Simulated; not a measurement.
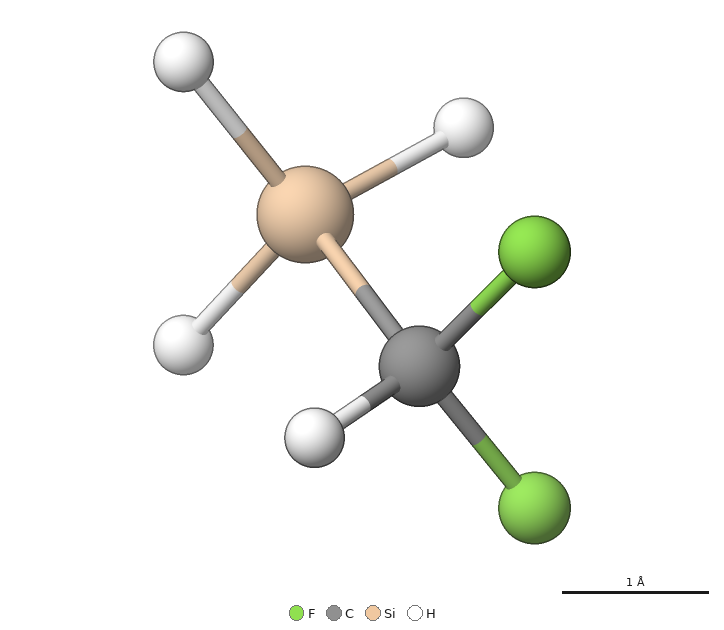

Starting geometry of the run.

Input:

```yaml
crystal:
  periodic: [false, false, false]
  atoms:
    - {symbol: F, position_ang: [0.926306, -0.797962, 1.468108]}
    - {symbol: C, position_ang: [0.900209, -0.006806, 0.354828]}
    - {symbol: F, position_ang: [1.751442, -0.560651, -0.558773]}
    - {symbol: Si, position_ang: [-0.879799, 0.066828, -0.361182]}
    - {symbol: H, position_ang: [1.318265, 0.966595, 0.638986]}
    - {symbol: H, position_ang: [-1.765644, 0.662894, 0.668920]}
    - {symbol: H, position_ang: [-1.305227, -1.312363, -0.695308]}
    - {symbol: H, position_ang: [-0.853551, 0.924366, -1.571578]}
basis:
  gaussian: {orbitals: def2-SVP}
hamiltonian: {xc: {name: revPBE}, dispersion: d3bjatm}
md: {timestep: 1 fs, n_steps: 50, ensemble: nvt_nose_hoover, temperature: 1000, initial_velocities: maxwell_boltzmann, seed: 75}
```

Command:

```sh
dft run in.yaml --threads 2 --pin off --events-out ev --progress --plain --max-ram 4352MiB
```

Output (its end):

```
mean field -14400.97244625 eV, -529.2259760699 hartree, gradient 2.4e-5 eV, S^2 0.000000; 1 other end points of the search recorded, 0 dependent functions left out
the calculation of the forces begins
reference -14400.97247957 eV, -529.2259772943 hartree; 21, 21 occupied and 59, 59 virtual orbitals, 882 factors
md step    50: t =    50.00 fs  T =   345.1 K  F+E_penalty+E_count = -14401.27524149 eV  E_kin = 0.267677 eV  conserved = -14401.04989061 eV  (26 SCF iters, 3 dispersion substeps)
Total energy: -14401.27527481 eV, -529.2371048142 hartree
Atom 0 at     1.116474    -0.796053     1.530871 Å, force    -1.101671     0.217131     0.702302 eV/Å
Atom 1 at     0.885958    -0.003729     0.437081 Å, force     0.551117     0.046268     0.106816 eV/Å
Atom 2 at     1.652550    -0.636395    -0.514550 Å, force     0.093551     0.537099    -0.968016 eV/Å
Atom 3 at    -0.931278     0.114190    -0.441721 Å, force    -0.430888    -1.446710    -0.329519 eV/Å
Atom 4 at     1.341295     1.003349     0.662761 Å, force    -0.177383    -0.213417    -0.161640 eV/Å
Atom 5 at    -2.316927     0.064373     0.379388 Å, force     1.408925    -0.114583    -0.494587 eV/Å
Atom 6 at    -0.685439    -1.129943    -1.430553 Å, force    -0.654448     0.987064     0.900092 eV/Å
Atom 7 at    -1.061300     1.339052    -1.323125 Å, force     0.310797    -0.012853     0.244553 eV/Å
Dipole moment:    -0.195945     0.330093     0.011269 e Å
```

Self-consistency was reached.

The run behind this (8 atoms in its input) took 40 s of wall time on 2 threads of AMD EPYC 7B13. The host was shared with other jobs. The program was a development build.
